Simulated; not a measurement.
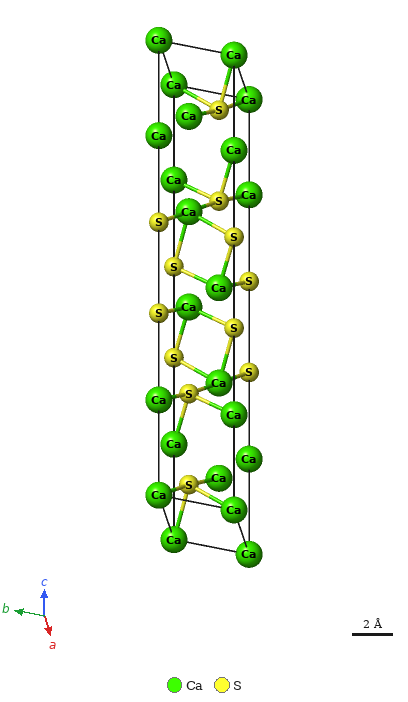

*The input geometry (ball-and-stick view of the cell 3 times as large as that of the calculation, set on its symmetry axes, seen at an oblique angle).*

**Run report: Ca3S2, single-point calculation**

The run: single-point calculation of Ca3S2 (5 atoms in the cell). Method and program: DFT PBE, scalar-relativistic, plane waves, PAW, no spin polarisation.

The structure was made by swapping elements on the sites of another compound; it need not be a known phase. It belongs to a series of runs on one base structure; here: anti-tetradymite type (R-3m, No. 166). Figures and captions count atoms from 1; the log counts them from 0 in places.

Input file
```yaml
crystal:
  lattice:
    - [2.0003704525, 1.1549144192, 9.2727317463]
    - [-2.0003704525, 1.1549144192, 9.2727317463]
    - [0.0, -2.3098288384, 9.2727317463]
  atoms:
    - { symbol: Ca, position: [0.0, 0.0, 0.0] }
    - { symbol: Ca, position: [0.2095, 0.2095, 0.2095] }
    - { symbol: Ca, position: [0.7905, 0.7905, 0.7905] }
    - { symbol: S, position: [0.4, 0.4, 0.4] }
    - { symbol: S, position: [0.6, 0.6, 0.6] }
basis:
  ecutwfc: 420
kpoints:
  mp_grid: { grid: [6, 6, 6] }
hamiltonian:
  xc: pbe
scf:
  occupations: { method: gaussian, width: 0.1 }
  lower_state_search: "off"
output:
  forces: true
  stress: true
  eigenvalues: true
```

Machine: 1 thread of Intel Xeon @ 2.60GHz (Ice Lake), 24 GiB of memory available, shared host.

Launch command:
```bash
dft run input.yaml --threads 1 --pin off --max-ram 2560MiB --backend cpu --events-out ev --progress --plain --runs-dir out
```

What the program printed
```
basis.fft_grid_basis auto: the FFT boxes are laid along the combinations [[1, 0, -1], [0, 1, -1], [0, 0, 1]] of the cell's own vectors, 4.001, 4.001 and 9.556 Å long. The dense box has 27×27×64 points. Along the cell's own vectors, as sized, it would have 64×64×64, 5.62 times as many. Of the 12 symmetry operations that the crystal satisfies within crystal.symmetry.tolerance (time reversal apart; of a slab, those that keep its plane) the dense box along the cell's own vectors carries 12, and the one as laid loses 8 of those. basis.fft_grid_basis: typed keeps the cell's own vectors: state it where this run's energies or levels are differenced outside the engine with another run's, or held beside a run that keeps those vectors.
Engine: dft, x86_64-unknown-linux-gnu
Pseudopotentials: kind: paw
Pseudopotential: Ca, paw, valence charge 10, recommended cutoff 420 eV (normal), Ca.paw
Pseudopotential: S, paw, valence charge 6, recommended cutoff 420 eV (normal), S.paw
Functional definition: PBE
  parameter kappa = 0.804
  parameter beta = 0.06672455060314922
  exchange = pbe_x(kappa = kappa, mu = beta*pi^2/3)
  correlation = pbe_c(beta = beta)
Crystal: 5 atoms, lattice volume = 128.534 Å³
Basis set: ecut = 420 eV, 2509 PW (Γ), FFT grids on a1−a3, a2−a3, a3, exchange–correlation on 54×54×128 points (8 copies of the dense FFT grid, shifted against one another)
Bands: 26, of which v1, the nominal top of the filled ones, is band 21 counted from 1 (20 counted from 0)
Symmetry: 12 space group operations
Space group: R-3m (ITA 166), of the structure as read, at distance tolerance 5.0e-5 Å
k-points: 32 of 216
Non-local potential: Ca, projectors of the file, l = 0: 3, l = 1: 2, l = 2: 2
Non-local potential: S, projectors of the file, l = 0: 2, l = 1: 2, l = 2: 2
PAW form: soft (Blöchl's): semilocal exchange-correlation on the pseudo side does not see the compensation charge
PAW one-centre angular grid: Ca, 110 points (default); XC on 64 Gauss nodes
PAW one-centre angular grid: S, 110 points (default); XC on 64 Gauss nodes
Initial density: superposition of atomic densities (neutral atoms: chi_scale 0, normalization atom), corrected by the library's trained network
Initial wavefunctions: pseudopotential atomic-orbital guess
Functional: x = pbe(κ = 0.804, μ = 0.2195149727645171), c = pbe(β = 0.06672455060314922)
SCF iter   1: F=—  HF=-7261.973959 eV  |F-HF|=—  |Δ(HF+E_count)|=         —  Δρ=2.85e-3  dr2=2.75e-2  ethr=1.77e-3  ⟨swp⟩=10.2  Hψ=4836  notcnv=0
preconditioner: auto → Kerker (q_TF=auto, 2.264 Å⁻¹)  [metal: Δε(μ)=0.058 eV  Ē_g=7.021 eV  σ=0.100 eV  W_gap=0.30  n_scr=30 (ndim 8)  ℏωp=13.9 eV  f_vac=0.000  D(μ)=1.02/eV (n_scr^D=2)]
SCF iter   2: F=—  HF=-7261.972306 eV  |F-HF|=—  |Δ(HF+E_count)|=   1.65e-3  Δρ=1.78e-3  dr2=1.51e-2  ethr=6.55e-5  ⟨swp⟩=1.2  Hψ=1097  notcnv=0
SCF iter   3: F=—  HF=-7261.970820 eV  |F-HF|=—  |Δ(HF+E_count)|=   1.49e-3  Δρ=6.64e-4  dr2=3.64e-3  ethr=3.59e-5  ⟨swp⟩=1.9  Hψ=850  notcnv=0
SCF iter   4: F=—  HF=-7261.970160 eV  |F-HF|=—  |Δ(HF+E_count)|=   6.60e-4  Δρ=2.32e-4  dr2=3.39e-4  ethr=8.67e-6  ⟨swp⟩=2.5  Hψ=1118  notcnv=0
SCF iter   5: F=—  HF=-7261.970113 eV  |F-HF|=—  |Δ(HF+E_count)|=   4.64e-5  Δρ=8.39e-5  dr2=3.33e-5  ethr=8.06e-7  ⟨swp⟩=2.0  Hψ=1002  notcnv=0
SCF iter   6: F=—  HF=-7261.970135 eV  |F-HF|=—  |Δ(HF+E_count)|=   2.19e-5  Δρ=3.00e-5  dr2=2.27e-6  ethr=7.94e-8  ⟨swp⟩=2.4  Hψ=1165  notcnv=0  defer=7
SCF iter   7: F=—  HF=-7261.970135 eV  |F-HF|=—  |Δ(HF+E_count)|=   2.25e-7  Δρ=8.90e-6  dr2=1.78e-7  ethr=5.40e-9  ⟨swp⟩=2.0  Hψ=1296  notcnv=0  defer=7
SCF iter   8: F=-7261.970135 eV  HF=-7261.970135 eV  |F-HF|=5.77e-10  |Δ(HF+E_count)|=   3.81e-8  Δρ=2.39e-6  dr2=1.22e-8  ethr=2.38e-10  ⟨swp⟩=8.4  Hψ=3869  notcnv=0
SCF 1 converged in 8 iterations: F = -7261.970135 eV  dr2 = 1.22e-8
  greatest PAW one-centre occupation: 0.996 electrons in one spin orbital (limit 2), on the Ca atom at site 2 (counted from 0), in its partial waves of l = 0
```

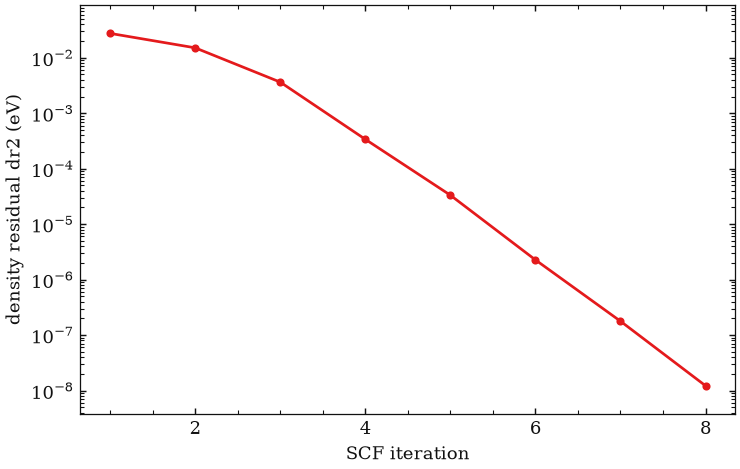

*Convergence of the self-consistent field: density residual dr2 against the SCF iteration.*

The residual falls at every step.

```
SCF converged after 8 iterations
Free energy (F): -7261.970135 eV
Harris-Foulkes:  -7261.970135 eV  (|F-HF|=5.77e-10)
Internal energy: -7261.964794 eV  (E = F + TS)
E sigma→0 (E₀):  -7261.967465 eV
Entropy (-TS):   -0.005341 eV (-1.068 meV/atom)
Fermi energy:    7.675690 eV
--- Per-component energies (eV) ---
  E_band       = -432.750697
  E_kinetic    = 1050.638071
  E_local      = -2464.064025  (includes V_loc(G=0)·N_el)
  E_nonlocal   = 247.684239
  E_hartree    = 814.067832
  E_xc         = -608.321425
  E_vxc        = -691.576292  (∫ρ·V_xc dr)
  E_paw        = -3775.735018  (= ΣΔE_a)
  E_vpaw       = -203.568770  (= ΣTr[D̂ρ^β])
  E_aug_tail   = -0.000015  (compensation charges beyond the density's cutoff)
  E_ewald      = -2526.234455
  E_smearing   = -0.005341  (= −TS)
  E_closure    = 0.000000  (closes the sum)
  Σ components = -7261.970135   (vs F -7261.970135, Δ=0.00e0)
--- Forces (eV/Å), atoms counted from 1 ---
  atom   1  Ca    -0.00000000     0.00000000    -0.00000000
  atom   2  Ca     0.00000000    -0.00000000     2.15882570
  atom   3  Ca     0.00000000     0.00000000    -2.15882570
  atom   4  S      0.00000000     0.00000000    -0.99462174
  atom   5  S      0.00000000    -0.00000000     0.99462174
  max |Σ_I F_I| component: 2.22e-16 eV/Å
--- Stress (GPa, compression-positive) ---
        0.997002       0.000000       0.000000
        0.000000       0.997002       0.000000
        0.000000       0.000000       5.089475
  P = ⅓ Tr σ = 2.3612 GPa (23.612 kbar)
--- Band table (eV; the first three rows and the last of 32) ---
  k-point 0: bands = ["-34.1291", "-33.8655", "-33.8099", "-15.1454", "-15.1022", "-15.1022", "-15.0321", "-14.8775", "-14.8775", "-14.7924", "-14.7924", "-14.7770", "-5.6140", "-5.3412", "2.5386", "4.0473", "4.7414", "4.7414", "5.1076", "5.1076", "6.0053", "9.0490", "9.4571", "9.7109", "9.7109", "9.8262"]
  k-point 1: bands = ["-34.1273", "-33.8603", "-33.8112", "-15.1397", "-15.1293", "-15.1080", "-15.0204", "-14.9239", "-14.8893", "-14.8146", "-14.7929", "-14.7629", "-5.4954", "-5.2912", "2.8209", "3.9748", "4.2281", "4.3855", "4.6981", "4.9536", "6.5155", "8.4255", "8.9251", "9.6680", "10.1063", "10.1480"]
  k-point 2: bands = ["-34.1236", "-33.8479", "-33.8158", "-15.1813", "-15.1267", "-15.1194", "-15.0160", "-14.9927", "-14.9112", "-14.8332", "-14.7953", "-14.7665", "-5.2541", "-5.1812", "3.1157", "3.4373", "3.5667", "4.1559", "4.5761", "4.7133", "7.0246", "8.0323", "8.2064", "9.3732", "9.9437", "10.4364"]
  k-point 31: bands = ["-34.1291", "-33.8656", "-33.8099", "-15.1553", "-15.1023", "-15.1023", "-15.0159", "-14.8775", "-14.8775", "-14.7925", "-14.7925", "-14.7834", "-5.5853", "-5.3728", "2.8916", "3.3667", "4.7720", "4.7720", "5.0674", "5.0674", "6.8654", "8.2438", "9.4804", "9.4804", "9.7098", "10.2040"]
```

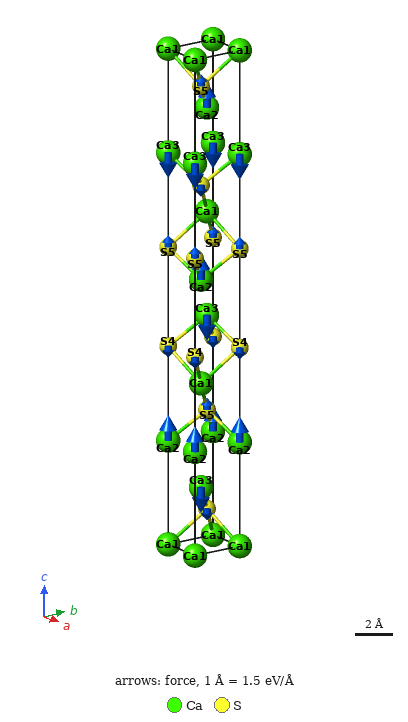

*Forces on the atoms as blue arrows (ball-and-stick view of the cell 3 times as large as that of the calculation, set on its symmetry axes, seen slightly off an axis; atoms are numbered from 1 in the order of the input).*

The largest act on Ca2, Ca3 (2.16 eV/Å); S4, S5 (0.99 eV/Å). The geometry is not a stationary point of this energy.

Summary

| quantity | value |
| --- | --- |
| outcome | converged |
| space group (tolerance 0.01 Å) | R-3m (166) |
| electrons treated | 42 |
| free energy | −7261.9701 eV |
| Fermi energy | 7.676 eV |
| gap on the k-point mesh | none (metallic) |
| pressure | 2.36 GPa |
| largest force (length of the vector) | 2.159 eV/Å |
| wall time | 4.7 s |
| peak memory | 0.44 GiB |
